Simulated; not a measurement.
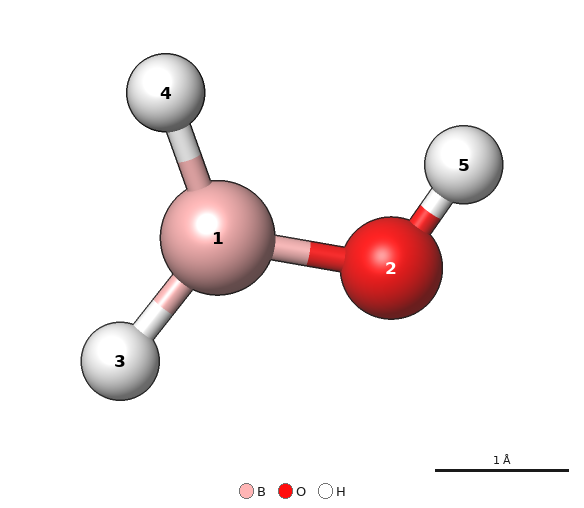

Atoms carry their numbers in the input. The computed structure is the end point of a PBE0-D4/def2-TZVP optimisation.

Give these bond angles: O2–B1–H3, O2–B1–H4, H3–B1–H4, B1–O2–H5.

| angle | degrees |
| --- | --- |
| O2–B1–H3 | 116.8 |
| O2–B1–H4 | 120.6 |
| H3–B1–H4 | 122.6 |
| B1–O2–H5 | 113.5 |

The PBE0-D4/def2-TZVP relaxation behind this (5 atoms in its input) took 2.1 s on 4 threads of Intel Xeon Platinum 8488C. The host was shared with other jobs. The program was a development build.
